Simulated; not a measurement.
# Ga2Se3 (alpha (ferroelectric) quintuple layer): band gap by G0W0 on HSE06

How far does one-shot GW move the HSE06 gap of Ga2Se3 (alpha (ferroelectric) quintuple layer)?

Method: HSE06, then G0W0 on it, plane waves, PAW, in the unnamed code.

### Step 1. The structure

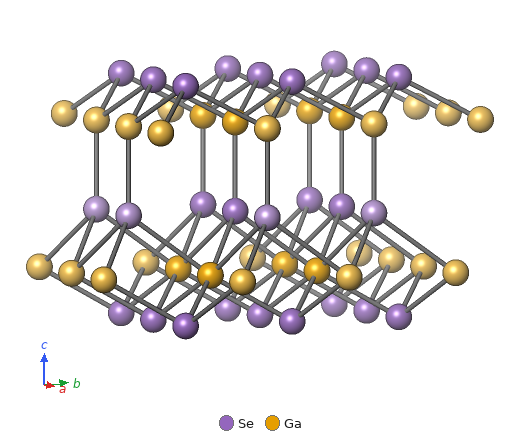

The starting structure, seen from the side, with the c axis up (selenium purple, gallium orange). 2×2×1 cells are drawn. Some periodic images of atoms are drawn too.

The cell holds 5 atoms: 3 Se and 2 Ga. Its edges and angles: a = 3.842 Å, b = 3.842 Å, c = 35.900 Å, α = 90.0°, β = 90.0°, γ = 120.0°. Vacuum lies along c.

As a file:

```cif
data_structure
_symmetry_space_group_name_H-M 'P 1'
_symmetry_Int_Tables_number 1
_cell_length_a 3.8424
_cell_length_b 3.8424
_cell_length_c 35.9000
_cell_angle_alpha 90.000
_cell_angle_beta 90.000
_cell_angle_gamma 120.000
_cell_volume 459.01
loop_
_atom_site_label
_atom_site_type_symbol
_atom_site_fract_x
_atom_site_fract_y
_atom_site_fract_z
_atom_site_occupancy
Se1 Se 0.00000 0.00000 0.58843 1
Ga2 Ga 0.33333 0.66667 0.55657 1
Se3 Se 0.33333 0.66667 0.49083 1
Ga4 Ga 0.66667 0.33333 0.44621 1
Se5 Se 0.00000 0.00000 0.41157 1
```

The structure was relaxed with PBE. The runs that relaxed it are not among those shown. The Coulomb interaction is cut off across the vacuum.

The logs state that the PAW files were generated under PBE.

### Step 2. HSE06 levels on the mesh and at listed points

HSE06 mixes in a quarter of exact exchange at short range.

This step: DFT, HSE06, plane waves, PAW; PAW set soft_1.

Input file input.yaml:

```yaml
crystal:
  lattice:
    - [3.8423570834, 0.0, 0.0]
    - [-1.9211785417, 3.3275788446, 0.0]
    - [0.0, 0.0, 35.9]
  atoms:
    - { symbol: Se, position: [0.0, 0.0, 0.5884270315] }
    - { symbol: Ga, position: [0.3333333333, 0.6666666667, 0.556571838] }
    - { symbol: Se, position: [0.3333333333, 0.6666666667, 0.4908311595] }
    - { symbol: Ga, position: [0.6666666667, 0.3333333333, 0.4462090722] }
    - { symbol: Se, position: [0.0, 0.0, 0.4115729685] }
  periodic: [true, true, false]
kpoints:
  mp_grid: { grid: [3, 3, 1] }
  band_path:
    path:
      - [0.0, 0.0, 0.0]
      - [0.5, 0.0, 0.0]
      - [0.3333333333, 0.3333333333, 0.0]
      - [0.15, 0.0, 0.0]
    npoints: 1
hamiltonian:
  xc: hse06
  pseudopotentials: { kind: paw, paw: { folder: soft_1 } }
scf:
  occupations: { method: fixed }
  n_extra_bands: 5
  convergence: { dr2_threshold: 1.0e-10 }
output:
  eigenvalues: true
  write_density: true
  write_potential: true
  elf: true
  volumetric_format: npy
```

Launch:

```sh
> dft run input.yaml --threads 4 --pin off --max-ram 17510MiB --backend cpu --events-out ev --progress --plain --runs-dir out
```

Numbers of over 12 decimals in the logs are rounded to 6 here.

The program printed:

```text
scf.n_extra_bands = 5 over 37 filled bands (N_el = 74.0): the run solves 42 bands
exact exchange: scf.exx.singularity resolves to wigner_seitz, which cuts the screened interaction at the faces of the exchange supercell's Wigner-Seitz cell, so that each pair interacts once, at the shortest of its separations (the periodic images that this leaves out come, for a point-like exchange hole, to about 0.001 eV on a filled level). The cut falls within the interaction's reach, and what an exchange supercel [...]
Engine: dft, aarch64-unknown-linux-gnu
Pseudopotentials: kind: paw
Pseudopotential: Se, paw, valence charge 16, recommended cutoff 420 eV (normal), soft_1/Se.paw
Pseudopotential: Ga, paw, valence charge 13, recommended cutoff 420 eV (normal), soft_1/Ga.paw
Functional definition: HSE06
  parameter a = 0.25
  parameter omega = 0.11/bohr
  exchange = pbe_x - a*pbe_x_sr(omega) + a*exact_x_sr(omega)
  correlation = pbe_c
davidson cushion auto → on  (no smearing: the cushion is to keep the highest requested band from converging to the state above it; pin scf.eigensolver.cushion to override)
Crystal: 5 atoms, lattice volume = 459.008 Å³
Basis set: ecut = 420 eV, 8927 PW (Γ)
Bands: 42, of which v1, the nominal top of the filled ones, is band 37 counted from 1 (36 counted from 0)
Symmetry: 6 space group operations
Space group: P3m1 (ITA 156), of the structure as read, at distance tolerance 7.7e-5 Å
k-points: 3 of 9 (time reversal used)
Non-local potential: Se, projectors of the file, l = 0: 2, l = 1: 2, l = 2: 3, l = 3: 1
Non-local potential: Ga, projectors of the file, l = 0: 2, l = 1: 2, l = 2: 3, l = 3: 1
PAW form: soft (Blöchl's): semilocal exchange-correlation on the pseudo side does not see the compensation charge
PAW frozen core: Se, regenerated for the run's functional, and the local potential with it (the file was generated under x = pbe(κ = 0.804, μ = 0.219515), c = pbe(β = 0.066725))
PAW frozen core: Ga, regenerated for the run's functional, and the local potential with it (the file was generated under x = pbe(κ = 0.804, μ = 0.219515), c = pbe(β = 0.066725))
PAW one-centre angular grid: Se, 590 points (default); XC on 64 Gauss nodes
PAW one-centre angular grid: Ga, 590 points (default); XC on 64 Gauss nodes
Initial density: superposition of atomic densities (neutral atoms: chi_scale 0, normalization atom)
Initial wavefunctions: pseudopotential atomic-orbital guess
Functional: x = pbe(κ = 0.804, μ = 0.219515), c = pbe(β = 0.066725), warm-up for x = pbe(κ = 0.804, μ = 0.219515) + 0.25 (exact − pbe) at short range (hse, ω = 0.207870 Å⁻¹), c = pbe(β = 0.066725); HSE06 as pw.x's `hse` composes it (authors' and Libxc's form: `xc: wpbeh`)
iter 1 solved again at ethr=3.56e-3 eV; its pass at ethr=1.00e-1 eV (dr2=2.63e0 eV) is discarded
SCF iter   1: F=—  HF=-23975.819068 eV  |F-HF|=—  |Δ(HF+E_count)|=         —  Δρ=2.04e-2  dr2=2.50e0  ethr=3.56e-3  ⟨swp⟩=5.3  Hψ=687  notcnv=0
preconditioner: auto → none  [insulator: Δε(μ)=1.775 eV  Ē_g=12.780 eV  n_scr=64 (ndim 8)  ℏωp=11.5 eV  f_vac=0.722]
SCF iter   2: F=—  HF=-23977.453302 eV  |F-HF|=—  |Δ(HF+E_count)|=    1.63e0  Δρ=2.65e-2  dr2=1.23e2  ethr=3.38e-3  ⟨swp⟩=6.7  Hψ=347  notcnv=0  defer=4  recentre
SCF iter   3: F=—  HF=-23975.855466 eV  |F-HF|=—  |Δ(HF+E_count)|=    1.60e0  Δρ=1.78e-2  dr2=4.04e0  ethr=3.38e-3  ⟨swp⟩=4.7  Hψ=326  notcnv=0
SCF iter   4: F=—  HF=-23975.620131 eV  |F-HF|=—  |Δ(HF+E_count)|=   2.35e-1  Δρ=1.50e-2  dr2=2.43e0  ethr=3.38e-3  ⟨swp⟩=2.0  Hψ=279  notcnv=0
SCF iter   5: F=—  HF=-23975.428077 eV  |F-HF|=—  |Δ(HF+E_count)|=   1.92e-1  Δρ=1.11e-2  dr2=1.25e0  ethr=3.28e-3  ⟨swp⟩=2.0  Hψ=279  notcnv=0
SCF iter   6: F=—  HF=-23975.333626 eV  |F-HF|=—  |Δ(HF+E_count)|=   9.45e-2  Δρ=4.62e-3  dr2=3.49e-1  ethr=1.69e-3  ⟨swp⟩=3.7  Hψ=296  notcnv=0
SCF iter   7: F=—  HF=-23975.521384 eV  |F-HF|=—  |Δ(HF+E_count)|=   1.88e-1  Δρ=7.01e-3  dr2=6.73e0  ethr=4.72e-4  ⟨swp⟩=4.7  Hψ=315  notcnv=0  recentre
SCF iter   8: F=—  HF=-23975.391286 eV  |F-HF|=—  |Δ(HF+E_count)|=   1.30e-1  Δρ=2.52e-3  dr2=8.43e-1  ethr=4.72e-4  ⟨swp⟩=2.7  Hψ=282  notcnv=0
SCF iter   9: F=—  HF=-23975.373414 eV  |F-HF|=—  |Δ(HF+E_count)|=   1.79e-2  Δρ=2.23e-3  dr2=6.66e-1  ethr=4.72e-4  ⟨swp⟩=2.0  Hψ=279  notcnv=0
[...]
SCF 1 stopped early in 15 iterations: F = -23975.308294 eV  dr2 = 7.82e-5
  greatest PAW one-centre occupation: 1.000 electrons in one spin orbital (limit 2), on the Se atom at site 4 (counted from 0), in its partial waves of l = 2
Initial density: handed on by an earlier stage of this run
Initial wavefunctions: those handed on with the density
Functional: x = pbe(κ = 0.804, μ = 0.219515) + 0.25 (exact − pbe) at short range (hse, ω = 0.207870 Å⁻¹), c = pbe(β = 0.066725); HSE06 as pw.x's `hse` composes it (authors' and Libxc's form: `xc: wpbeh`)
Exchange kernel: α = 0.2500, screened, ω = 0.2079 Å⁻¹, Wigner–Seitz truncation, v(0) = 977.3095 eV·Å³, q-mesh 3×3×1, nearest image of the exchange supercell L = 11.53 Å, pair-density grid 18×18×150, without the augmentation charges, whose exchange is taken in its separable form by FFT convolution over the k-point mesh (sized by the pseudopotential files, 24×24×240 at the most), smooth part of the exact exchange by density-matrix convolution
Frozen-core exchange: fock
[...]
preconditioner: auto → none  [insulator: Δε(μ)=2.012 eV  Ē_g=15.570 eV  n_scr=64 (ndim 8)  ℏωp=11.5 eV  f_vac=0.728]
[...]
SCF 2 stopped early in 7 iterations: F = -23980.923840 eV  dr2 = 1.10e-5
  greatest PAW one-centre occupation: 1.000 electrons in one spin orbital (limit 2), on the Se atom at site 2 (counted from 0), in its partial waves of l = 2
hybrid outer 1: dexx = +2.963e-2 eV, tail = 2.43e-4 eV
Exchange kernel: α = 0.2500, screened, ω = 0.2079 Å⁻¹, Wigner–Seitz truncation, v(0) = 977.3095 eV·Å³, q-mesh 3×3×1, nearest image of the exchange supercell L = 11.53 Å, pair-density grid 18×18×150, without the augmentation charges, whose exchange is taken in its separable form by FFT convolution over the k-point mesh (sized by the pseudopotential files, 24×24×240 at the most), smooth part of the exact exchange by density-matrix convolution
Frozen-core exchange: fock
SCF iter   1: F=—  HF=-23980.923704 eV  |F-HF|=—  |Δ(HF+E_count)|=         —  Δρ=3.23e-5  dr2=7.38e-6  ethr=1.64e-6  ⟨swp⟩=4.3  Hψ=293  notcnv=0
preconditioner: auto → none  [insulator: Δε(μ)=1.957 eV  Ē_g=15.454 eV  n_scr=64 (ndim 8)  ℏωp=11.5 eV  f_vac=0.728]
SCF iter   2: F=—  HF=-23980.923712 eV  |F-HF|=—  |Δ(HF+E_count)|=   7.89e-6  Δρ=2.49e-5  dr2=2.94e-6  ethr=9.13e-9  ⟨swp⟩=5.0  Hψ=510  notcnv=0
SCF iter   3: F=—  HF=-23980.923711 eV  |F-HF|=—  |Δ(HF+E_count)|=   7.54e-7  Δρ=9.85e-6  dr2=3.36e-7  ethr=3.57e-9  ⟨swp⟩=3.0  Hψ=315  notcnv=0
SCF iter   4: F=—  HF=-23980.923712 eV  |F-HF|=—  |Δ(HF+E_count)|=   3.95e-7  Δρ=3.61e-6  dr2=3.80e-7  ethr=3.92e-10  ⟨swp⟩=5.7  Hψ=359  notcnv=0
SCF iter   5: F=—  HF=-23980.923712 eV  |F-HF|=—  |Δ(HF+E_count)|=   3.81e-9  Δρ=2.64e-6  dr2=3.01e-7  ethr=3.92e-10  ⟨swp⟩=4.3  Hψ=323  notcnv=0
iter 6 solved again at ethr=3.28e-11 eV; its pass at ethr=3.92e-10 eV (dr2=2.42e-8 eV) is discarded
SCF iter   6: F=—  HF=-23980.923712 eV  |F-HF|=—  |Δ(HF+E_count)|=   5.08e-8  Δρ=8.49e-7  dr2=2.88e-8  ethr=3.28e-11  ⟨swp⟩=3.3  Hψ=585  notcnv=0
SCF iter   7: F=—  HF=-23980.923712 eV  |F-HF|=—  |Δ(HF+E_count)|=   4.33e-9  Δρ=3.05e-7  dr2=1.30e-9  ethr=3.22e-11  ⟨swp⟩=3.7  Hψ=305  notcnv=0
SCF iter   8: F=—  HF=-23980.923712 eV  |F-HF|=—  |Δ(HF+E_count)|=   6.02e-9  Δρ=2.60e-7  dr2=1.61e-9  ethr=1.93e-12 (applied; sched 1.00e-12)  ⟨swp⟩=7.3  Hψ=441  notcnv=0
SCF iter   9: F=-23980.923712 eV  HF=-23980.923712 eV  |F-HF|=3.60e-10  |Δ(HF+E_count)|=  2.80e-10  Δρ=6.81e-8  dr2=4.94e-11  ethr=1.34e-12 (applied; sched 1.00e-12)  ⟨swp⟩=3.7  Hψ=313  notcnv=0
SCF 3 converged in 9 iterations: F = -23980.923712 eV  dr2 = 4.94e-11
hybrid outer 2: dexx = +4.069e-6 eV, tail = 1.43e-7 eV, Δε = 4.61e-3 eV (about 1.73e-4 eV left of the loop's levels)
NSCF: frozen V_eff on 4 k-points
WARN: The output density's exchange-correlation potential varies sharply where the density is thin. Do not read a vacuum level from v_tot or v_xc, or from such a field of the output density. On a cell that repeats whose density bears no net charge and no dipole along the vacuum's axis use v_es (v_loc + v_h of the components); under efield.dipole_correction with no amplitude use v_es + v_field, which holds any externa [...]
hybrid SCF converged: 2 outer / 16 inner (+15 warm-up), last move |dexx| = 4.07e-6 eV, tail = 1.43e-7 eV
Stability not checked: this state was not tested for a lower state beside it, because the functional holds exact exchange (a hybrid, or Hartree-Fock), whose exchange loop this test does not read (fock_operator; see scf.lower_state_search)
Free energy (F): -23980.923711 eV
Frozen-core exchange: fock
Harris-Foulkes:  -23980.923711 eV  (|F-HF|=3.60e-10)
Internal energy: -23980.923711 eV  (E = F + TS)
E sigma→0 (E₀):  -23980.923711 eV
Fermi energy:    -6.174173 eV
--- Per-component energies (eV) ---
  E_band       = -2453.174640
  E_kinetic    = 550.643978
  E_local      = -250102.664950  (includes V_loc(G=0)·N_el)
  E_nonlocal   = -1248.784856
  E_hartree    = 125169.693131
  E_xc         = -306.637865
  E_vxc        = -305.189988  (∫ρ·V_xc dr)
  E_exx        = -300.935819  (= α·E_x^exact, valence–valence)
  E_paw        = -10154.625812  (= ΣΔE_a)
  E_vpaw       = -1084.691407  (= ΣTr[D̂ρ^β])
  E_aug_tail   = -0.001585  (compensation charges beyond the density's cutoff)
  E_ewald      = 112415.378479
  E_core_change = -2.988412  (= ΣΔE_core)
  E_smearing   = -0.000000  (= −TS)
  E_closure    = -0.000000  (closes the sum)
  Σ components = -23980.923711   (vs F -23980.923711, Δ=1.82e-11)
--- Band table (eV) ---
  k-point 0: bands = [... 33 lower, -6.3955, -6.3955, -6.2475, -6.2475, -4.2176, -3.1709, -1.4319, -0.8914, ... 1 higher]
  k-point 1: bands = [... 33 lower, -8.0404, -7.9519, -7.0474, -6.1742, -3.7277, -3.0981, -1.8996, -0.3659, ... 1 higher]
  k-point 2: bands = [... 33 lower, -8.9071, -8.5608, -8.0205, -6.4714, -3.2002, -2.5791, -0.9137, -0.0206, ... 1 higher]
  the weakly bound empty levels are not read free of the cell's end (exact_exchange)
```

Elapsed: 90 s, on 4 threads of Arm Neoverse V1, shared host; peak memory 3.1 GiB.

Reading the cycles: dr2 is the Hartree energy of the density residual (eV), the measure of convergence; HF is the Harris–Foulkes estimate of the energy, which meets the free energy F at convergence.

This step gave:

```yaml
gap: 1.792 eV
valence_top_at: k = (0.150, 0.000, 0.000)
conduction_bottom_at: Γ
least_direct_gap: 2.030 eV
cell_height: 35.90 Å
thickness_between_outer_atoms: 6.349 Å
ionisation_potential_top_face: 5.403 eV
electron_affinity_top_face: 3.611 eV
exact_exchange_fraction: 0.25
```

Over mesh and listed points the gap is 1.792 eV, from k = (0.150, 0.000, 0.000) to k = Γ. The least direct gap found is 2.030 eV, at k = Γ. On the 3×3×1 mesh alone the same run gives 1.957 eV, so that mesh misses an edge of HSE06: 1.957 − 1.792 = +0.165 eV. The program's warnings for this run: metallic iterate; xc potential rough in thin density.

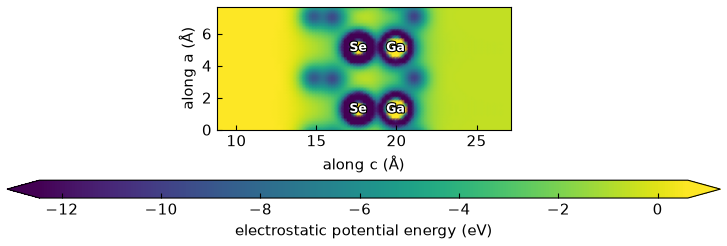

Electrostatic potential energy in the ca plane at fractional y = 0.667, with atoms of Ga and Se within 0.2 Å of it. With pseudopotentials it is smooth inside the atoms' cores, unlike the true potential. The far vacuum is left out of the map.

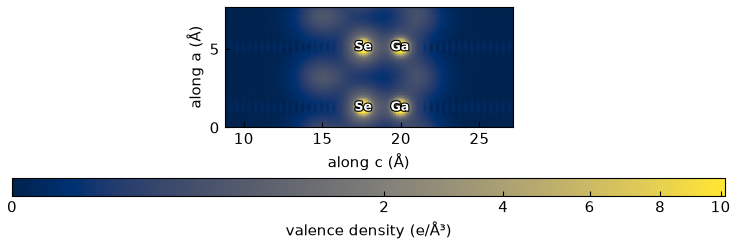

Valence density in the ca plane at fractional y = 0.667, with atoms of Ga and Se within 0.2 Å of it. It is the smooth field of the valence electrons, not physical close to the nuclei. The colour scale is stretched toward low values. The far vacuum is left out of the map.

(Continued in part 2 of 2.)

[Paths, hosts, dates, memory and timing lines, banners, echoed tables and standing remarks are left out of the program output.]

[Logs are printed without paths, hosts, clocks, repeated set-up lines and the standing remarks that a program may print on its own settings, such as how far it seeks lower states.]

[Runs of the session that timed out or met a known fault of the program may be left out.]

[Cells called generated may have been cut or substituted from an entry of the Crystallography Open Database or the Materials Project.]

[Hosts, paths, dates, database ids (printed as entryN), source tags and the programs' standing remarks are cut or masked in the printed files.]
